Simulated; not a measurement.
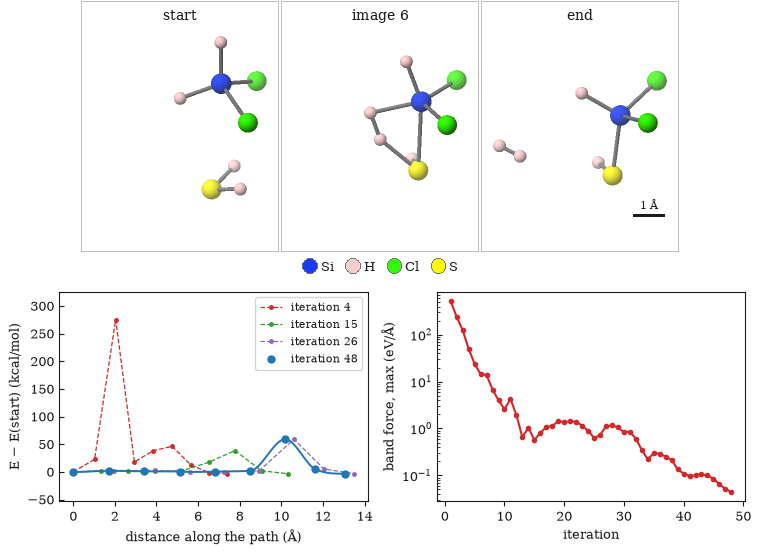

A search for the minimum-energy path of SiH$_{4}$SCl$_{2}$, made up of SiH₂Cl₂ and H₂S by the nudged elastic band. Images are numbered from 0 (start) to 8 (end). The plot follows the band through its iterations. The picture is a ball-and-stick view, seen from a free direction.

The calculation used RKS BHLYP-D4/def2-SVP. Set-up: 7 movable images; climbing image; force threshold 0.05 eV/Å; iteration limit 60; starting path through a guess of the saddle point.

How did the profile develop, and is the result final?

The run is converged, with reservations. The band converged in 48 iterations. The largest component of the band force went from 520 to 0.044 eV/Å. The climbing image converged on the top of the path. Its vibrational analysis gives one imaginary mode (1462i cm⁻¹), as a transition state must have. The first iteration put the highest image at 2407.5 kcal/mol. The highest point, image 6, lies 59.1 kcal/mol above the start and 62.3 kcal/mol above the end; the end is at −3.2 kcal/mol relative to the start.

Limits of the set-up: the start holds two separate molecules, 3.0 Å apart at their closest, whose relative position is a soft coordinate.

The run took 11 min on 2 threads of Arm Neoverse V1 (shared host), peak memory 0.22 GiB.
